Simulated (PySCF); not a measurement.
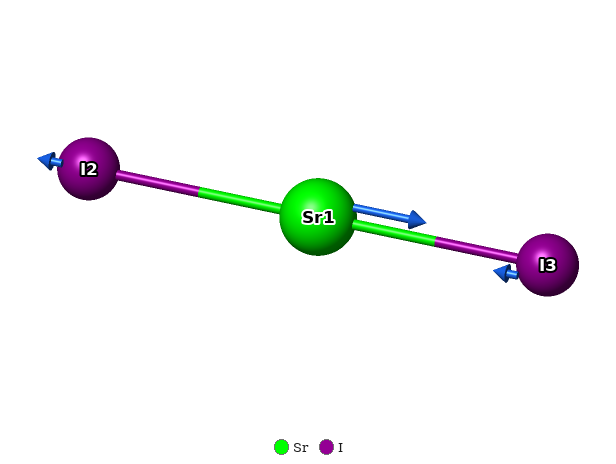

The arrows show one normal mode. Harmonic vibrations computed with RKS-based PBE0, Sr def2-TZVP with ECP28, I def2-TZVP with ECP28; scalar-relativistic core potentials; density fitting (PySCF 2.14.0) at a stationary point of the same level.

What kind of motion is it?

Mostly out-of-phase stretching of 2 Sr–I bonds.

At what wavenumber does it lie?

211 cm⁻¹, symmetry σu+ in D∞h, infrared intensity 91 km/mol; it is mode 4 of 4 counted from the lowest.

The run warned: a mode under 25 cm-1 is near the numerical noise.

Its softest mode lies under 30 cm⁻¹, so another, bent or twisted shape can't be ruled out.

The PySCF run behind this (3 atoms in its input) took 16 s of wall time on 4 threads (processor not recorded).
